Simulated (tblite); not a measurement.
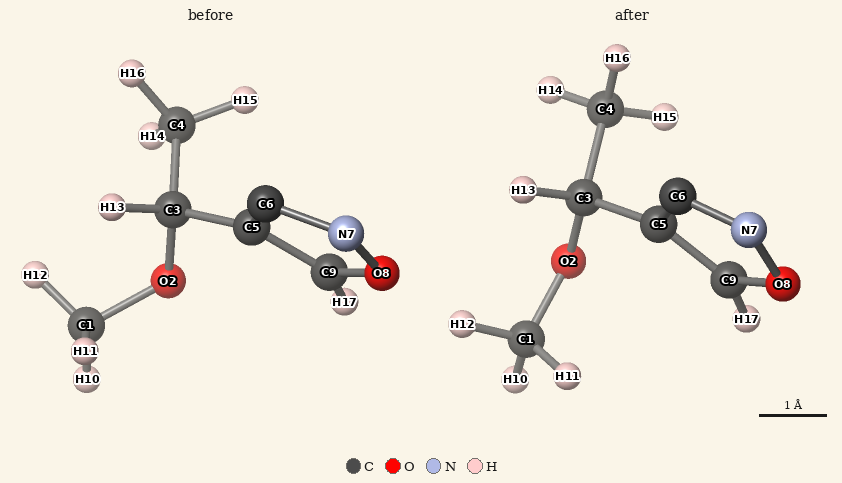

The structure of C6H8NO2 (multiplicity 2) before (left) and after (right) a relaxation, at one scale.

Style: ball-and-stick. Shown at a tilt.

Level of theory: GFN2-xTB geometry optimisation, gas phase in tblite 0.8.0. 

Question: What changed between the two?

Answer: After 131 geometry steps the energy has fallen by 0.709 eV. The largest moves after the best rigid fit, 1.04 Å, are those of H11 and H12. By element the largest moves are H 1.04 Å, O 0.48 Å, C 0.36 Å, N 0.28 Å. Among the contacts that change: N7–O8 1.284 → 1.369 Å, C6–N7 1.346 → 1.279 Å, C4–H16 1.142 → 1.086 Å, C3–C4 1.479 → 1.530 Å. Bond angles that change, for instance: O8–C9–H17 125.6° → 117.5°, O2–C1–H12 105.4° → 111.1°, O2–C1–H11 106.3° → 112.0°. Among other motions, torsion angles change about O2–C3 by about 45°, C3–C4 by about 40°.

Cost: the GFN2-xTB geometry optimisation behind this (17 atoms in its input) took 0.86 s on one thread of Arm Neoverse V1, with a peak memory of 0.18 GiB. The host was shared with other jobs, which can slow a run.
